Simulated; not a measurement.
# TaC/MoS₂/TaC, plane by plane

A film of MoS₂ between TaC on both sides, with empty space beyond the electrodes. The atoms were relaxed with PBE with D3(BJ) dispersion.

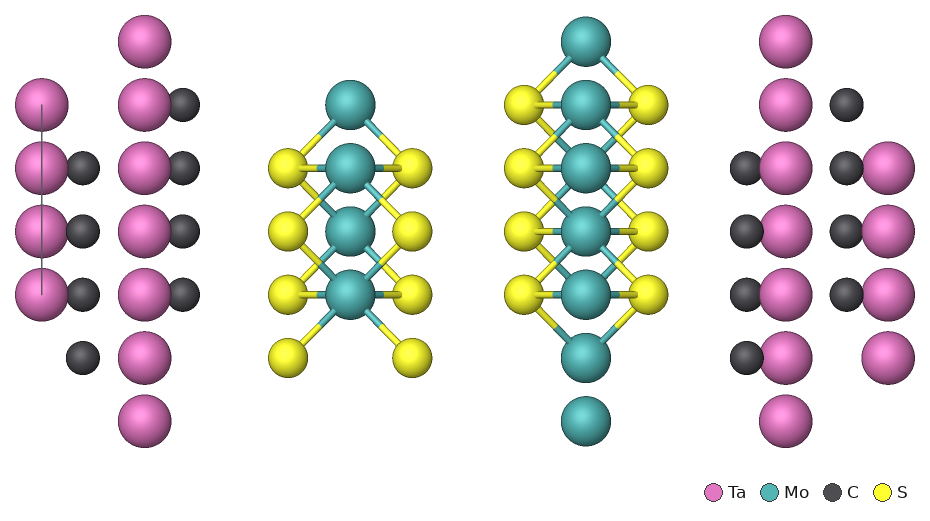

Left to right the picture shows four planes of TaC, six planes that each hold Mo or S, and four planes of TaC. From its first to its last plane the MoS₂ film measures 9.03 Å. Next to it the electrodes' nearest planes stand 2.63 Å away on the left and 2.47 Å on the right. To share one net in the plane, the materials are stretched (+) or compressed (−) along the interface: TaC by +0.1 %.

| plane | atoms | distance to the next (Å) |
| --- | --- | --- |
| 1 | 1 Ta | 1.03 |
| 2 | 1 C | 1.55 |
| 3 | 1 Ta | 0.96 |
| 4 | 1 C | 2.63 |
| 5 | 1 S | 1.56 |
| 6 | 1 Mo | 1.55 |
| 7 | 1 S | 2.80 |
| 8 | 1 S | 1.55 |
| 9 | 1 Mo | 1.56 |
| 10 | 1 S | 2.47 |
| 11 | 1 C | 0.97 |
| 12 | 1 Ta | 1.53 |
| 13 | 1 C | 1.04 |
| 14 | 1 Ta |  |

Measured cost: 38 s on 4 threads of Arm Neoverse V2, shared host (relaxation of atoms, PBE+D3(BJ), Ta2MoC2S2, 14 atoms, k-mesh 8×8×1, cutoff 420 eV).
